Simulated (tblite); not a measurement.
## Nudged elastic band, with input and output: C2H10N4W

C2H10N4W (W(NMe)2(NH2)2), computed with GFN2-xTB nudged elastic band, gas phase (tblite 0.8.0).

Some settings of this run were made unusual or wrong on purpose.

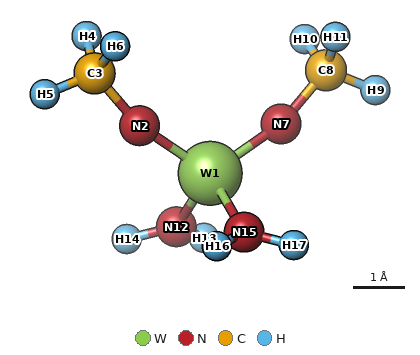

Fig. 1: The input geometry (ball-and-stick view, seen at a tilt; atoms are numbered from 1 in the order of the input). Sticks mark near contacts. Bond lengths as drawn: C–H 1.10 Å, C–N 1.42 Å, H–N 1.02 Å and N–W 1.79 to 2.02 Å.

Outcome:

| quantity | value |
| --- | --- |
| outcome | converged |
| forward barrier | 0.209 eV |
| hardware | 1 CPU thread, shared host |
| wall time | 0.58 s |
| peak memory | 0.42 GiB |

Some settings of this run were drawn to be unusual or wrong. It converged; results that depend on the unusual settings are not reference values.

Input:
```
{"job": {"images": 3, "climb": false, "steps": 60, "xc": "GFN2-xTB", "basis": "xTB", "kind": "neb"}, "charge": 0, "multiplicity": 1}
W     -0.578705     0.005679    -0.406010
N     -0.667002     0.020931     1.382491
C     -0.369606     0.027536     2.770238
H      0.324938     0.842726     3.020738
H     -1.279784     0.162686     3.371066
H      0.096685    -0.920230     3.075425
N      1.072647    -0.022387    -1.098390
C      2.479264    -0.043540    -1.285897
H      2.737539    -0.138994    -2.349811
H      2.938634     0.882170    -0.910314
H      2.934842    -0.889421    -0.750606
N     -1.458501     1.700403    -1.056653
H     -1.175977     2.239160    -1.878806
H     -2.127319     2.267033    -0.529845
N     -1.505422    -1.674482    -1.028582
H     -2.189886    -2.213239    -0.492667
H     -1.239346    -2.233999    -1.842288
```

The first line tells a small driver script what to run in tblite; the rest is the geometry in Å.

Run as:
```bash
OMP_NUM_THREADS=1 python <driver script> task.json out
```

Log:
```
image   E - E0 / eV
  0       0.0000
  1       0.2092
  2      -0.0000
```

Hardware used: one thread of Intel Xeon 6975P-C. The machine was shared with other jobs.
